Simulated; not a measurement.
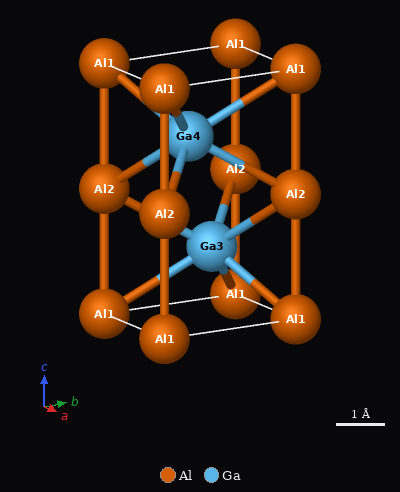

The input geometry of the first run (ball-and-stick view of the cell of the calculation, seen slightly off an axis; atoms are numbered from 1 in the order of the input). Near neighbours in the crystal (not all of them lie inside the picture): Al has 2 Al at 2.67 Å and 6 Ga at 2.73 Å; Ga has 6 Al at 2.73 Å.

**Two runs on AlGa**

System: AlGa (P6₃/mmc, 4 atoms in the cell).
Method of the first run: DFT, PBE, dispersion d4, plane waves, PAW, no spin polarisation.

The structure was made by a generator, so it may or may not be a known phase. Text and figures count atoms from 1; the logs count them from 0 in places.

**The input, the first run**
```yaml
crystal:
  lattice:
    - [4.1332379954, 0.0, 0.0]
    - [-2.0666189977, 3.5794891039, 0.0]
    - [0.0, 0.0, 5.3332661]
  atoms:
    - { symbol: Al, position: [0.0, 0.0, 0.0] }
    - { symbol: Al, position: [0.0, 0.0, 0.5] }
    - { symbol: Ga, position: [0.3333333333, 0.6666666667, 0.25] }
    - { symbol: Ga, position: [0.6666666667, 0.3333333333, 0.75] }
basis:
  ecutwfc: 420
  precision: f64
kpoints:
  mp_grid: { grid: [12, 12, 10] }
hamiltonian:
  xc: pbe
  dispersion: d4
scf:
  occupations: { method: gaussian, width: 0.1 }
  eigensolver: { kind: davidson }
output:
  forces: true
  eigenvalues: true
  stress: true
```

Launched with:
```bash
dft run input.yaml --threads 1 --pin off --max-ram 3072MiB --backend cpu --events-out ev --progress --plain --runs-dir out
```

Hardware: 1 thread of Intel Xeon (Sapphire Rapids), 64 GiB of memory available, shared host.

**Output, shortened to warnings, some set-up lines, iterations and results (the first run)**
```
Basis set: ecut = 420 eV, 1529 PW (Γ), exchange–correlation on 60×60×72 points (8 copies of the dense FFT grid, shifted against one another)
Symmetry: 24 space group operations
k-points: 114 of 1440
Initial density: superposition of atomic densities (neutral atoms: chi_scale 0, normalization atom), corrected by the library's trained network
[...]
SCF iter   1: F=—  HF=-8642.170995 eV  |F-HF|=—  |Δ(HF+E_count)|=         —  Δρ=1.44e-3  dr2=1.91e-3  ethr=1.77e-3  ⟨swp⟩=7.7  Hψ=10083  notcnv=1
SCF iter   2: F=—  HF=-8642.171939 eV  |F-HF|=—  |Δ(HF+E_count)|=   9.44e-4  Δρ=9.23e-4  dr2=9.22e-4  ethr=5.97e-6  ⟨swp⟩=4.5  Hψ=6744  notcnv=0  defer=25
SCF iter   3: F=—  HF=-8642.172092 eV  |F-HF|=—  |Δ(HF+E_count)|=   1.53e-4  Δρ=1.91e-4  dr2=5.59e-5  ethr=1.87e-7  ⟨swp⟩=3.9  Hψ=9249  notcnv=0  defer=5
SCF iter   4: F=—  HF=-8642.172099 eV  |F-HF|=—  |Δ(HF+E_count)|=   7.00e-6  Δρ=1.04e-4  dr2=6.29e-6  ethr=1.75e-7  ⟨swp⟩=3.1  Hψ=5009  notcnv=0  defer=1
SCF iter   5: F=—  HF=-8642.172101 eV  |F-HF|=—  |Δ(HF+E_count)|=   2.23e-6  Δρ=3.90e-5  dr2=1.51e-6  ethr=1.97e-8  ⟨swp⟩=4.0  Hψ=6605  notcnv=0  defer=1
SCF iter   6: F=—  HF=-8642.172100 eV  |F-HF|=—  |Δ(HF+E_count)|=   7.95e-7  Δρ=1.66e-5  dr2=2.28e-7  ethr=4.71e-9  ⟨swp⟩=4.0  Hψ=6946  notcnv=0
SCF iter   7: F=-8642.172100 eV  HF=-8642.172100 eV  |F-HF|=1.14e-9  |Δ(HF+E_count)|=   6.78e-8  Δρ=4.73e-6  dr2=1.47e-8  ethr=7.13e-10  ⟨swp⟩=3.0  Hψ=4600  notcnv=0
SCF 1 converged in 7 iterations: F = -8642.172100 eV  dr2 = 1.47e-8
  Residual-converged pass: ⟨swp⟩=3.4  Hψ=5956  notcnv=0  max |occ|·‖R‖ = 6.6e-6 eV (tolerance 6.7e-6 eV)  dr2=1.47e-8  dr2_onsite=6.26e-9  max |Δocc| = 4.7e-9
SCF converged after 7 iterations
Free energy (F): -8642.172100 eV
Harris-Foulkes:  -8642.172100 eV  (|F-HF|=1.14e-9)
Internal energy: -8642.164094 eV  (E = F + TS)
E sigma→0 (E₀):  -8642.168097 eV
Entropy (-TS):   -0.008006 eV (-2.002 meV/atom)
Fermi energy:    7.386410 eV
--- Per-component energies (eV) ---
  E_band       = -108.033723
  E_kinetic    = 273.541460
  E_local      = -4262.515924  (includes V_loc(G=0)·N_el)
  E_nonlocal   = 864.749160
  E_hartree    = 2003.533315
  E_xc         = -217.100219
  E_vxc        = -172.790380  (∫ρ·V_xc dr)
  E_paw        = -4905.503275  (= ΣΔE_a)
  E_vpaw       = -818.088232  (= ΣTr[D̂ρ^β])
  E_aug_tail   = -0.000213  (compensation charges beyond the density's cutoff)
  E_ewald      = -2397.379005
  E_disp       = -1.489393  (pairwise vdW)
  E_smearing   = -0.008006  (= −TS)
  E_closure    = -0.000000  (closes the sum)
  Σ components = -8642.172100   (vs F -8642.172100, Δ=0.00e0)
--- Forces (eV/Å), atoms counted from 1 ---
  atom   1  Al    -0.00000000     0.00000000     0.00000000
  atom   2  Al    -0.00000000     0.00000000     0.00000000
  atom   3  Ga     0.00000000     0.00000000     0.00000000
  atom   4  Ga     0.00000000    -0.00000000     0.00000000
  max |Σ_I F_I| component: 9.25e-17 eV/Å
--- Stress (GPa, compression-positive) ---
       -2.947587      -0.000000       0.000000
       -0.000000      -2.947587       0.000000
        0.000000       0.000000      -2.936660
  P = ⅓ Tr σ = -2.9439 GPa (-29.439 kbar)
```

The input of the second run differs as follows (lines with − go, lines with + come):
```diff
+  xc_grid: 3
-  dispersion: d4
```

Predict how the results change.

The total energies belong to different models, so their difference says nothing on which is more stable or more accurate. The pressure goes from −2.94 to 0.00 GPa. The number of SCF iterations is the same.

**Output, shortened to warnings, some set-up lines, iterations and results (the second run)**
```
Basis set: ecut = 420 eV, 1529 PW (Γ), exchange–correlation on 90×90×108 points (27 copies of the dense FFT grid, shifted against one another)
Symmetry: 24 space group operations
k-points: 114 of 1440
Initial density: superposition of atomic densities (neutral atoms: chi_scale 0, normalization atom), corrected by the library's trained network
[...]
SCF iter   1: F=—  HF=-8640.681597 eV  |F-HF|=—  |Δ(HF+E_count)|=         —  Δρ=1.44e-3  dr2=1.91e-3  ethr=1.77e-3  ⟨swp⟩=7.7  Hψ=10083  notcnv=1
SCF iter   2: F=—  HF=-8640.682540 eV  |F-HF|=—  |Δ(HF+E_count)|=   9.43e-4  Δρ=9.23e-4  dr2=9.23e-4  ethr=5.97e-6  ⟨swp⟩=4.5  Hψ=6744  notcnv=0  defer=25
SCF iter   3: F=—  HF=-8640.682692 eV  |F-HF|=—  |Δ(HF+E_count)|=   1.52e-4  Δρ=1.91e-4  dr2=5.59e-5  ethr=1.87e-7  ⟨swp⟩=3.9  Hψ=9250  notcnv=0  defer=5
SCF iter   4: F=—  HF=-8640.682708 eV  |F-HF|=—  |Δ(HF+E_count)|=   1.59e-5  Δρ=1.04e-4  dr2=6.21e-6  ethr=1.75e-7  ⟨swp⟩=3.1  Hψ=5016  notcnv=0  defer=1
SCF iter   5: F=—  HF=-8640.682710 eV  |F-HF|=—  |Δ(HF+E_count)|=   2.23e-6  Δρ=3.87e-5  dr2=1.51e-6  ethr=1.94e-8  ⟨swp⟩=4.0  Hψ=6599  notcnv=0  defer=1
SCF iter   6: F=—  HF=-8640.682709 eV  |F-HF|=—  |Δ(HF+E_count)|=   7.75e-7  Δρ=1.68e-5  dr2=2.35e-7  ethr=4.73e-9  ⟨swp⟩=4.0  Hψ=6948  notcnv=0
SCF iter   7: F=-8640.682710 eV  HF=-8640.682710 eV  |F-HF|=1.08e-9  |Δ(HF+E_count)|=   6.64e-8  Δρ=4.79e-6  dr2=1.45e-8  ethr=7.33e-10  ⟨swp⟩=3.0  Hψ=4607  notcnv=0
SCF 1 converged in 7 iterations: F = -8640.682710 eV  dr2 = 1.45e-8
  Residual-converged pass: ⟨swp⟩=3.4  Hψ=5963  notcnv=0  max |occ|·‖R‖ = 6.4e-6 eV (tolerance 6.7e-6 eV)  dr2=1.49e-8  dr2_onsite=6.70e-9  max |Δocc| = 5.1e-9
SCF converged after 7 iterations
Free energy (F): -8640.682710 eV
Harris-Foulkes:  -8640.682710 eV  (|F-HF|=1.08e-9)
Internal energy: -8640.674703 eV  (E = F + TS)
E sigma→0 (E₀):  -8640.678706 eV
Entropy (-TS):   -0.008006 eV (-2.002 meV/atom)
Fermi energy:    7.386411 eV
--- Per-component energies (eV) ---
  E_band       = -108.033650
  E_kinetic    = 273.541443
  E_local      = -4262.516085  (includes V_loc(G=0)·N_el)
  E_nonlocal   = 864.749294
  E_hartree    = 2003.533469
  E_xc         = -217.100210
  E_vxc        = -172.790359  (∫ρ·V_xc dr)
  E_paw        = -4905.503397  (= ΣΔE_a)
  E_vpaw       = -818.088503  (= ΣTr[D̂ρ^β])
  E_aug_tail   = -0.000213  (compensation charges beyond the density's cutoff)
  E_ewald      = -2397.379005
  E_smearing   = -0.008006  (= −TS)
  E_closure    = 0.000000  (closes the sum)
  Σ components = -8640.682710   (vs F -8640.682710, Δ=0.00e0)
--- Forces (eV/Å), atoms counted from 1 ---
  atom   1  Al    -0.00000000     0.00000000     0.00000000
  atom   2  Al     0.00000000    -0.00000000     0.00000000
  atom   3  Ga     0.00000000     0.00000000     0.00000000
  atom   4  Ga    -0.00000000    -0.00000000     0.00000000
  max |Σ_I F_I| component: 1.63e-31 eV/Å
--- Stress (GPa, compression-positive) ---
       -0.002231      -0.000000       0.000000
       -0.000000      -0.002231       0.000000
        0.000000       0.000000       0.001522
  P = ⅓ Tr σ = -0.0010 GPa (-0.010 kbar)
```

**The two runs side by side**

| quantity | the first run | the second run |
| --- | --- | --- |
| outcome | converged | converged |
| free energy per atom (eV) | −2160.5430 | −2160.1707 |
| energy per atom, smearing taken to zero (eV) | −2160.5420 | −2160.1697 |
| gap on the mesh (eV) | 0.00 | 0.00 |
| pressure (GPa) | −2.94 | 0.00 |
| largest force (eV/Å) | 0.000 | 0.000 |
| SCF iterations | 7 | 7 |
| irreducible k-points | 114 | 114 |
| plane waves at Γ | 1529 | 1529 |
| wall time (shared host) | 8.9 s | 8.9 s |
